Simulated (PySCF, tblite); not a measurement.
**C3H9FGeSi: geometry, infrared bands and NMR shifts**

Aim: predict the infrared bands and NMR shifts of C3H9FGeSi (`F[SiH2][C@@H]1C[CH2][GeH2]1`).

Programs: tblite 0.8.0 and PySCF 2.14.0, with density-fitted response routines of our own. Each step states its level of theory. These are calculated values for one molecule in the gas phase, unless marked as measured. Atoms count from 0, in the outputs and in this text.

## (1) The molecule as given

15 atoms, charge 0, multiplicity 1; geometry from: force field or distance geometry start.

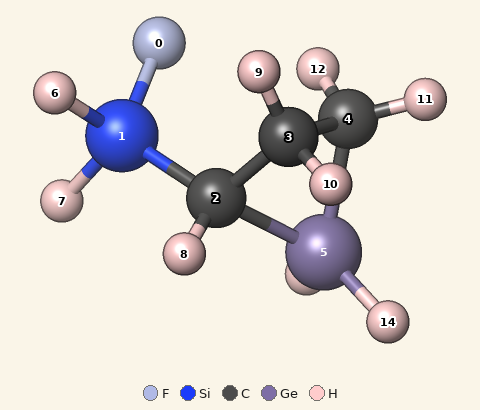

As it starts; fluorine light blue, silicon blue, carbon dark grey, germanium purple, hydrogen pink, atoms numbered.

## (2) Optimising the geometry with GFN2-xTB

The job: settings as JSON, then the geometry in Å.

```
{"job": {"kind": "relax", "xc": "GFN2-xTB", "basis": "xTB"}, "charge": 0, "multiplicity": 1}
F      1.545400    -0.722200     1.932100
Si     1.825100    -0.515900     0.286800
C      0.407100     0.082500    -0.688400
C     -0.373800     1.259500    -0.145100
C     -1.175800     0.357100     0.795400
Ge    -1.233500    -0.939500    -0.640000
H      2.890500     0.512400     0.187700
H      2.428400    -1.748200    -0.253200
H      0.707600     0.281200    -1.749800
H      0.225200     2.032800     0.354400
H     -1.054300     1.641700    -0.939100
H     -2.160200     0.776500     1.115600
H     -0.653600    -0.031300     1.672300
H     -1.113400    -2.416200    -0.246600
H     -2.269100    -0.562300    -1.704000
```

On the command line:

```sh
> OMP_NUM_THREADS=1 python probes_run.py task.json out
```

The driver reads the jobs from task.json and runs them one after another.

What it wrote:

```text
step      E/eV     max force
  0    -527.64685    3.468
  1    -527.96208    1.098
  2    -528.06751    0.991
  3    -528.17890    1.169
  4    -528.23581    0.814
  5    -528.27621    0.388
  6    -528.29909    0.364
  7    -528.32362    0.455
  8    -528.34073    0.378
  9    -528.35179    0.256
 10    -528.35871    0.214
 11    -528.36509    0.229
 12    -528.37274    0.255
 13    -528.38081    0.231
 14    -528.38680    0.213
 15    -528.39008    0.136
 16    -528.39214    0.127
 17    -528.39482    0.126
 18    -528.39914    0.231
 19    -528.40523    0.298
 20    -528.41159    0.252
 21    -528.41637    0.157
 22    -528.41964    0.135
 23    -528.42247    0.133
 24    -528.42564    0.168
 25    -528.42883    0.156
 26    -528.43162    0.149
 27    -528.43404    0.120
 28    -528.43633    0.129
 29    -528.43842    0.136
 30    -528.44016    0.116
 31    -528.44168    0.105
 32    -528.44321    0.123
 33    -528.44458    0.102
 34    -528.44557    0.072
 35    -528.44628    0.072
 36    -528.44693    0.075
 37    -528.44758    0.092
 38    -528.44817    0.070
 39    -528.44864    0.058
 40    -528.44904    0.069
 41    -528.44934    0.048
 42    -528.44952    0.037
 43    -528.44962    0.027
 44    -528.44971    0.030
 45    -528.44985    0.041
 46    -528.45005    0.057
 47    -528.45028    0.054
 48    -528.45047    0.030
 49    -528.45062    0.033
 50    -528.45078    0.037
 51    -528.45095    0.038
 52    -528.45109    0.027
 53    -528.45119    0.025
 54    -528.45130    0.028
 55    -528.45142    0.037
 56    -528.45154    0.029
 57    -528.45161    0.017
 58    -528.45166    0.015
 59    -528.45171    0.024
 60    -528.45178    0.030
 61    -528.45187    0.028
 62    -528.45195    0.021
 63    -528.45201    0.018
 64    -528.45206    0.019
 65    -528.45211    0.022
 66    -528.45219    0.028
 67    -528.45230    0.032
 68    -528.45242    0.038
 69    -528.45255    0.040
 70    -528.45269    0.038
 71    -528.45285    0.040
 72    -528.45307    0.045
 73    -528.45336    0.048
 74    -528.45368    0.049
 75    -528.45399    0.052
 76    -528.45427    0.059
 77    -528.45456    0.062
 78    -528.45490    0.056
 79    -528.45520    0.047
 80    -528.45507    0.085
 81    -528.45555    0.042
 82    -528.45568    0.037
 83    -528.45609    0.041
 84    -528.45620    0.033
 85    -528.45633    0.025
 86    -528.45639    0.028
 87    -528.45650    0.030
 88    -528.45660    0.031
 89    -528.45669    0.019
 90    -528.45674    0.014
 91    -528.45678    0.016
 92    -528.45683    0.021
 93    -528.45687    0.020
 94    -528.45691    0.021
 95    -528.45695    0.018
 96    -528.45699    0.014
 97    -528.45703    0.021
 98    -528.45709    0.020
 99    -528.45713    0.012
100    -528.45714    0.006
```

Along the way: (not every step is listed)

```csv
step,energy from step 0 (eV),largest force (eV/Å)
0,0.0000,3.4676
1,-0.3152,1.0979
2,-0.4207,0.9915
3,-0.5321,1.1686
4,-0.5890,0.8135
5,-0.6294,0.3883
6,-0.6522,0.3644
7,-0.6768,0.4549
8,-0.6939,0.3778
16,-0.7453,0.1273
24,-0.7788,0.1680
32,-0.7964,0.1233
40,-0.8022,0.0694
48,-0.8036,0.0301
56,-0.8047,0.0289
64,-0.8052,0.0193
72,-0.8062,0.0452
80,-0.8082,0.0846
88,-0.8098,0.0313
95,-0.8101,0.0182
96,-0.8101,0.0144
97,-0.8102,0.0206
98,-0.8102,0.0197
99,-0.8103,0.0116
100,-0.8103,0.0063
```

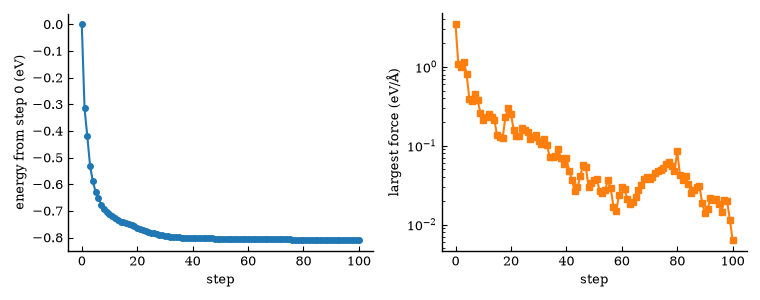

Energy and largest force along the relaxation.

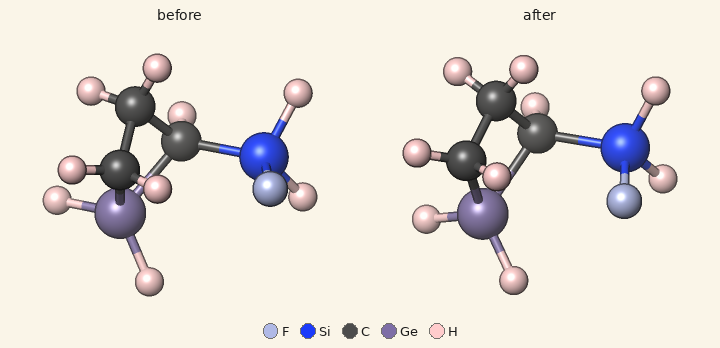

Before and after, at one scale.

Distances of close pairs at the start and the end, largest changes first:

| bond | before (Å) | after (Å) | change (Å) |
| --- | --- | --- | --- |
| C2–Ge5 | 1.933 | 2.006 | +0.072 |
| F0–Si1 | 1.682 | 1.615 | -0.067 |
| Si1–C2 | 1.822 | 1.887 | +0.065 |
| C4–Ge5 | 1.935 | 1.986 | +0.050 |
| C2–C3 | 1.513 | 1.548 | +0.035 |
| C2–H8 | 1.121 | 1.090 | -0.031 |
| C4–H11 | 1.117 | 1.088 | -0.029 |
| Si1–H6 | 1.484 | 1.457 | -0.027 |

The final coordinates are the input of the step that follows.

## (3) Harmonic vibrations with GFN2-xTB

The job: settings as JSON, then the geometry in Å.

```
{"job": {"kind": "ir", "xc": "GFN2-xTB", "basis": "xTB"}, "charge": 0, "multiplicity": 1}
F      1.432182    -1.182495     1.481851
Si     1.944687    -0.514595     0.104093
C      0.410358     0.113708    -0.796127
C     -0.314581     1.267801    -0.062139
C     -1.367027     0.505497     0.762023
Ge    -1.194641    -1.043763    -0.467736
H      2.830311     0.556738     0.542414
H      2.600394    -1.607733    -0.600127
H      0.652300     0.363299    -1.829197
H      0.341628     1.895350     0.544285
H     -0.809204     1.913360    -0.790304
H     -2.311415     1.032292     0.879667
H     -0.984879     0.260299     1.751339
H     -1.042969    -2.448962     0.067353
H     -2.191557    -1.102806    -1.609306
```

What it wrote:

```text
mode    cm-1     km/mol
  1      37.0      1.84
  2      91.1      2.77
  3     120.0      0.72
  4     186.5      3.26
  5     280.6     11.79
  6     371.2      9.90
  7     414.4     16.36
  8     474.6      3.49
  9     522.2     93.00
 10     545.5     94.38
 11     572.0     66.16
 12     590.4    110.82
 13     659.1     52.68
 14     692.6    115.02
 15     735.5     79.15
 16     761.0    347.44
 17     779.4     62.45
 18     803.7    139.90
 19     823.7    264.63
 20     922.8     70.88
 21     972.8     18.00
 22    1015.0     34.24
 23    1041.5     12.30
 24    1072.4      3.77
 25    1146.6      4.76
 26    1214.8      3.56
 27    1224.1     13.55
 28    1291.6      0.98
 29    1447.9      1.52
 30    1502.1      0.42
 31    1850.6    331.83
 32    1943.5    558.68
 33    2301.2    406.07
 34    2315.8    186.70
 35    2947.2     32.78
 36    2955.0     49.61
 37    2972.8     58.98
 38    2990.1     65.76
 39    2995.9     31.08
```

The strongest bands and the atoms that carry them (share of the mass-weighted mode):

```csv
cm⁻¹,km/mol,atoms
693,115.0,"C2 20 %, H6 13 %, H11 10 %"
761,347.4,"H6 42 %, H7 41 %"
804,139.9,"F0 32 %, Si1 29 %"
824,264.6,"H14 38 %, H13 31 %"
1851,331.8,"H14 65 %, H13 33 %"
1944,558.7,"H13 65 %, H14 33 %"
2301,406.1,"H6 78 %, H7 18 %"
2316,186.7,"H7 79 %, H6 19 %"
```

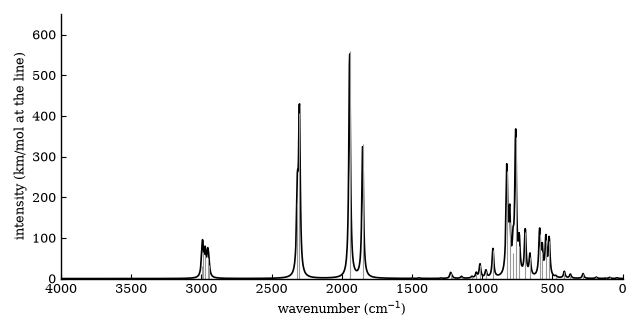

The infrared spectrum from these modes, unscaled. Lines are broadened to a width of 14 cm⁻¹ (Lorentzian).

## (4) Shielding tensors: PBE0/pcSseg-1

Settings changed since step 3:

```diff
@@ -1,2 +1,2 @@
-{"job": {"kind": "ir", "xc": "GFN2-xTB", "basis": "xTB"}, "charge": 0, "multiplicity": 1}
+{"job": {"kind": "nmr", "xc": "PBE0", "basis": "pcSseg-1"}, "charge": 0, "multiplicity": 1}
 F      1.432182    -1.182495     1.481851
```

Method: GIAO PBE0/pcSseg-1 NMR shielding, non-relativistic, gas phase.

What it wrote:

```text
coarse grid: 56920 points
cycle   1  E = -2585.1084484474  dE = -1.909e-01  |g| = 1.043e+00  |ddm| = 3.558e+00
cycle   2  E = -2584.9980794841  dE =  1.104e-01  |g| = 1.271e+00  |ddm| = 1.436e+00
cycle   3  E = -2585.2207542267  dE = -2.227e-01  |g| = 1.417e-01  |ddm| = 9.778e-01
cycle   4  E = -2585.2241424143  dE = -3.388e-03  |g| = 5.154e-02  |ddm| = 1.334e-01
cycle   5  E = -2585.2244347089  dE = -2.923e-04  |g| = 5.741e-03  |ddm| = 3.464e-02
cycle   6  E = -2585.2244406019  dE = -5.893e-06  |g| = 1.386e-03  |ddm| = 7.978e-03
final grid: 118544 points
cycle   7  E = -2585.2243942839  dE = -3.782e-08  |g| = 1.578e-03  |ddm| = 4.319e-03
cycle   8  E = -2585.2243939308  dE =  3.531e-07  |g| = 2.161e-03  |ddm| = 3.753e-03
cycle   9  E = -2585.2243948823  dE = -9.515e-07  |g| = 2.373e-04  |ddm| = 1.907e-03
cycle  10  E = -2585.2243948944  dE = -1.214e-08  |g| = 4.091e-05  |ddm| = 2.809e-04
cycle  11  E = -2585.2243948947  dE = -2.583e-10  |g| = 3.876e-06  |ddm| = 3.457e-05
converged SCF energy = -2585.2243948947

GIAO shielding tensors (ppm)
atom      isotropic    diamagn.    paramagn.     s11        s22        s33       span
  0 F      397.575     471.994     -74.420    366.489    393.118    433.118     66.629
  1 Si     333.790     877.756    -543.966    282.002    344.051    375.318     93.316
  2 C      164.733     255.676     -90.943    137.357    175.862    180.980     43.624
  3 C      157.560     247.605     -90.045    133.721    166.264    172.694     38.973
  4 C      166.775     250.766     -83.991    137.718    173.873    188.734     51.016
  5 Ge    1439.101    2756.239   -1317.138   1361.573   1405.339   1550.389    188.816
  6 H       26.365      28.652      -2.288     22.611     24.589     31.894      9.283
  7 H       26.443      28.413      -1.970     22.945     24.205     32.180      9.235
  8 H       30.368      32.052      -1.684     26.386     26.993     37.725     11.339
  9 H       29.449      31.110      -1.661     24.969     26.876     36.501     11.532
 10 H       28.831      31.363      -2.533     25.199     26.846     34.448      9.248
 11 H       30.078      30.128      -0.049     25.623     26.152     38.460     12.837
 12 H       29.411      30.736      -1.325     26.344     27.637     34.250      7.906
 13 H       26.606      29.082      -2.476     20.022     22.248     37.550     17.528
 14 H       26.673      29.373      -2.700     20.998     21.609     37.412     16.415
```

Run time: 77 s. Hardware: 1 thread of Intel Xeon at 2.50GHz, shared host; peak memory 0.76 GiB.

Shifts follow as δ = σ(reference) − σ, with reference shieldings (ppm) from runs at the same level and on the same kind of geometry: 1H TMS 31.72, 13C TMS 186.9, 29Si TMS 349.2, 19F CFCl3 170.9, 73Ge GeMe4 1331. The references are single molecules in the gas phase, so shifts against H2O, NH3, PH3, H3PO4 or CFCl3 are not on the usual liquid scales and can be off by tens of ppm.

| atoms | environment | σ (ppm) | δ (ppm) |
| --- | --- | --- | --- |
| C3 | sp3 CH2 in a ring | 157.6 | 29.4 |
| C2 | sp3 CH bonded to Ge and Si | 164.7 | 22.2 |
| C4 | sp3 CH2 bonded to Ge | 166.8 | 20.2 |
| H6 | hydrogen on a silicon bonded to C, F | 26.36 | 5.35 |
| H7 | hydrogen on a silicon bonded to C, F | 26.44 | 5.27 |
| H13 | hydrogen on a germanium bonded to 2 C, in a 4-membered ring | 26.61 | 5.11 |
| H14 | hydrogen on a germanium bonded to 2 C, in a 4-membered ring | 26.67 | 5.04 |
| H10 | hydrogen on an sp3 CH2 in a ring | 28.83 | 2.89 |
| H12 | hydrogen on an sp3 CH2 bonded to Ge | 29.41 | 2.31 |
| H9 | hydrogen on an sp3 CH2 in a ring | 29.45 | 2.27 |
| H11 | hydrogen on an sp3 CH2 bonded to Ge | 30.08 | 1.64 |
| H8 | hydrogen on an sp3 CH bonded to Ge and Si | 30.37 | 1.35 |
| F0 | fluorine bonded to Si | 397.6 | -226.6 |
| Si1 | silicon bonded to C, F, 2 H | 333.8 | 15.4 |
| Ge5 | germanium bonded to 2 C, 2 H, in a 4-membered ring | 1439 | -108 |

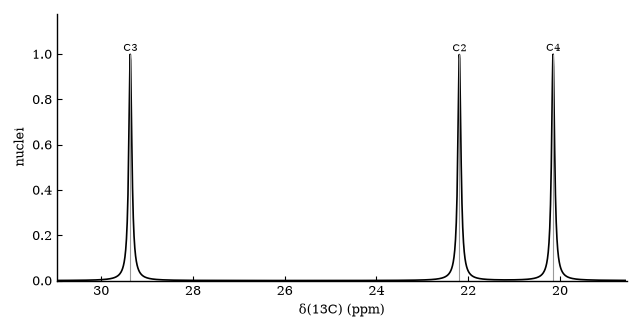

13C lines at the computed shifts, without couplings. Lines are broadened to a width of 0.08 ppm (Lorentzian).

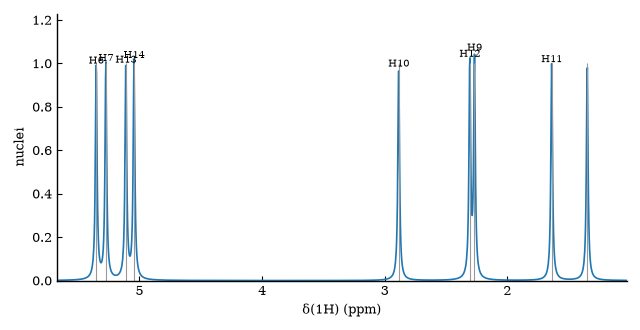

1H lines at the computed shifts, without couplings. Lines are broadened to a width of 0.02 ppm (Lorentzian).

Charges from the same density, by scheme (e):

| atoms | Mulliken | IAO | Hirshfeld | ESP fit |
| --- | --- | --- | --- | --- |
| F0 | -0.44 | -0.55 | -0.20 | -0.30 |
| Si1 | 0.98 | 1.08 | 0.41 | 0.62 |
| C2 | -0.78 | -0.64 | -0.20 | -0.35 |
| C3 | -0.16 | -0.25 | -0.07 | -0.04 |
| C4 | -0.43 | -0.50 | -0.15 | -0.27 |
| Ge5 | 0.39 | 0.60 | 0.34 | 0.30 |

IAO charges:

F0 -0.55; Si1 1.08; C2 -0.64; C3 -0.25; C4 -0.50; Ge5 0.60; H6 -0.15; H7 -0.15; H8 0.15; H9 0.13; H10 0.14; H11 0.14; H12 0.15; H13 -0.08; H14 -0.09

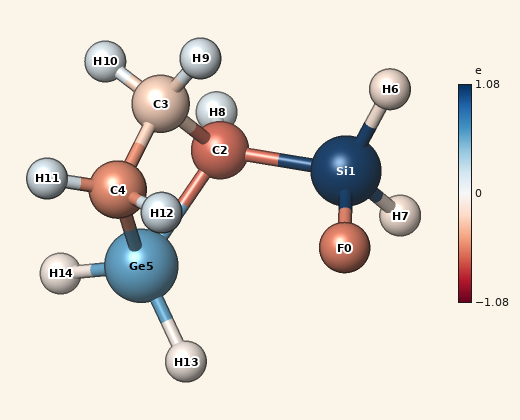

IAO charges, as colours on the atoms.

Mayer bond orders: F0–Si1 0.88, Si1–C2 0.89, C2–C3 0.95, C3–C4 0.98, C4–Ge5 0.97, Ge5–C2 0.90.

Ring of atoms C2, C3, C4, Ge5: NICS(0) -0.6, NICS(1) -0.5, NICS(1)zz 4.6 ppm (means of both faces).

## (5) Summary of results

```
                                 quantity                                                     value
strongest single infrared mode (GFN2-xTB)                                     1944 cm⁻¹, 559 km/mol
             zero-point energy (GFN2-xTB)                                             65.2 kcal/mol
   13C shifts against TMS (PBE0/pcSseg-1)                                      29.4, 22.2, 20.2 ppm
    1H shifts against TMS (PBE0/pcSseg-1)  5.35, 5.27, 5.11, 5.04, 2.89, 2.31, 2.27, 1.64, 1.35 ppm
 19F shifts against CFCl3 (PBE0/pcSseg-1)                                                -226.6 ppm
  29Si shifts against TMS (PBE0/pcSseg-1)                                                  15.4 ppm
73Ge shifts against GeMe4 (PBE0/pcSseg-1)                                                  -108 ppm
```

In words: Relaxing lowered the energy by 0.810 eV in 100 steps; the close pair that moved most is C2–Ge5, from 1.933 to 2.006 Å. All 39 modes are real, so the xTB geometry is a minimum. The strongest single mode, at 1944 cm⁻¹, moves mainly H13 and H14. GFN2-xTB is a fitted tight-binding method: band positions and strengths are rough. Its intensities can rank the bands wrongly. At PBE0/pcSseg-1: The widest tensor belongs to Ge5: span 189 ppm, with a paramagnetic part of -1317 ppm. Spin-orbit coupling is left out, which matters for shieldings and couplings at and beside the heavy atoms.
